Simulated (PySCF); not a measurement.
```xyz
2

Mn    1.2514    0.0696    0.0710
I    -1.3582    0.1242    0.0482
```

Geometry: PBE0-D3(BJ)/def2-SVP.

All numbers below come from PBE0/pcH-1 I:dyall-v2z Mn:dyall-v2z, SCF density, gas phase, X2C (PySCF 2.14.0).

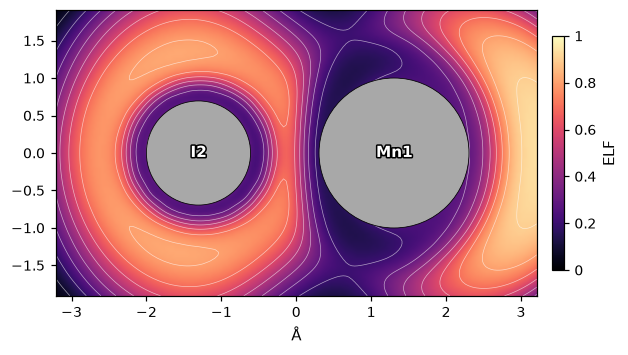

MnI (MnI) (septet). ELF on a plane that holds the molecular axis. Grey discs cover the atomic cores.

What does the map show?

Answer. Atoms in the plane: Mn and I.
Mn–I (2.61 Å): the ELF peaks at about 0.65 in the valence shell of I, 1.2 Å from its nucleus, and is about 0.55 at the midpoint.

Time and hardware: the PySCF run behind this (2 atoms in its input) needed 91 s (wall time) on one thread of Arm Neoverse V2, with a peak memory of 0.81 GiB. The host was shared, so the time is rough.
